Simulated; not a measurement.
**AlH4NO2···CH4: density, localisation and related maps**

```xyz
13

Al   -0.9791   -0.7783    0.7693
N     0.5041   -1.1986    1.6237
O    -1.6773   -1.9405   -0.2342
O    -1.7384    0.7214    0.9234
H     1.5667    0.5197   -0.7961
C     1.1803    1.2512   -1.5059
H     1.0141   -0.6098    2.2531
H     0.9586   -2.0878    1.5424
H    -2.4604   -1.8713   -0.7508
H    -1.5305    1.5031    1.3995
H     0.1899    1.5790   -1.1900
H     1.1195    0.8037   -2.4973
H     1.8522    2.1082   -1.5371
```

Computed with RHF/def2-SVP.

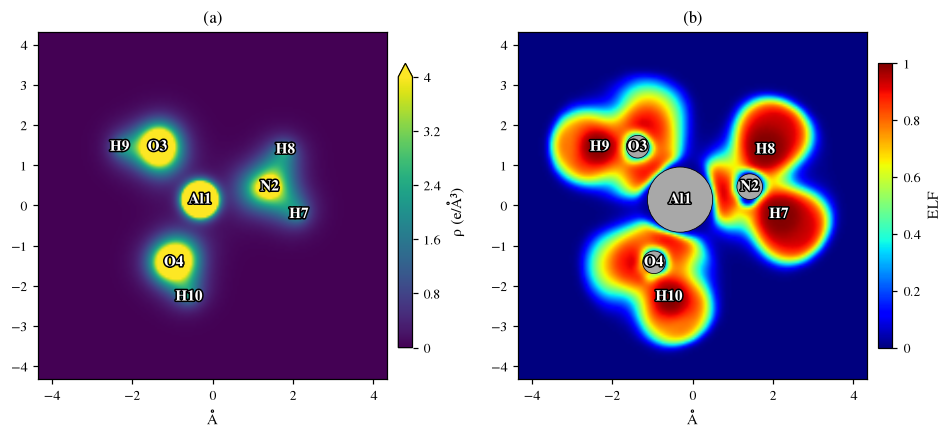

Figure 1. (a) electron density; (b) electron localisation function on the plane of atoms Al1, N2 and H7. Grey discs cover the atomic cores in the ELF map.

Question: Describe what can be read from this map.

Answer:
- The plane passes through Al, N, O and H nuclei.
- Al–O (1.69 Å): ρ is about 0.87 e/Å³ halfway; the ELF peaks at about 0.85 in the valence shell of O, 0.6 Å from its nucleus, and is about 0.40 at the midpoint.
- Al–N (1.76 Å): ρ is about 0.86 e/Å³ halfway; the ELF peaks at about 0.90 in the valence shell of N, 0.7 Å from its nucleus, and is about 0.60 at the midpoint.
- O–H (0.94 Å): ρ at the midpoint is about 3.8 e/Å³; the ELF climbs to about 1 towards the hydrogen, as it does in any bond to H (an ordinary covalent bond to hydrogen).
- N–H (1.00 Å): ρ at the midpoint is about 2.8 e/Å³; the ELF climbs to about 1 towards the hydrogen; a covalent bond by its length.
- The ELF also peaks beside O4 and O3, away from the bonds: lone-pair regions.

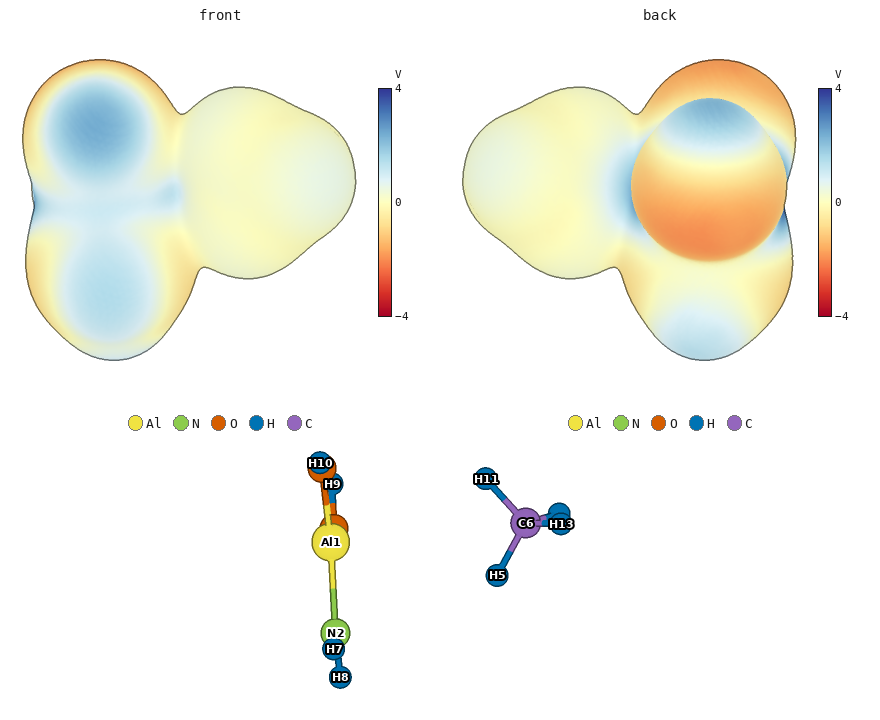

Figure 2. The molecular electrostatic potential painted on the density surface at 0.002 e/bohr³, seen from the front and from behind; the colour scale runs from red (negative) to blue (positive). The bare structure is drawn below in the same view.

Question: Which sites attract a positive test charge, and which a negative one?

Answer: A positive charge is drawn to the negative regions and a negative charge to the positive ones. The most negative region (about −1.9 V) lies over O3, the most positive (about +3.4 V) over Al1. O3 is a likely acceptor of a hydrogen bond.

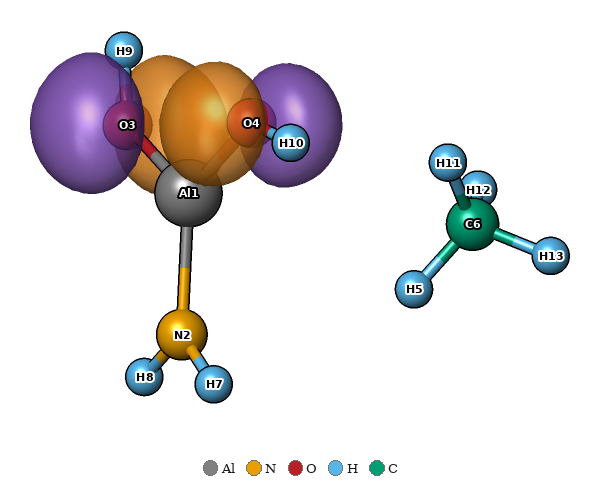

Figure 3. The HOMO−1 at ±0.15 Å⁻³ᐟ² (orange and purple are the two phases), seen at a tilt.

Question: Describe this orbital and give its energy.

Answer: It lies mainly on O3 (about 50 %) and O4 (about 35 %); largely a combination of lone pairs on O3 and O4. Its energy is −13.01 eV.

The run behind this (13 atoms in its input) took 8.1 s on 2 threads of AMD EPYC 9R45 (Zen 5), with a peak memory of 0.25 GiB. Command: `dft run input.yaml --threads 2 --pin off --max-ram 3072MiB --backend cpu --events-out ev --progress --plain --runs-dir out`. The host was shared, and the program was a development build.
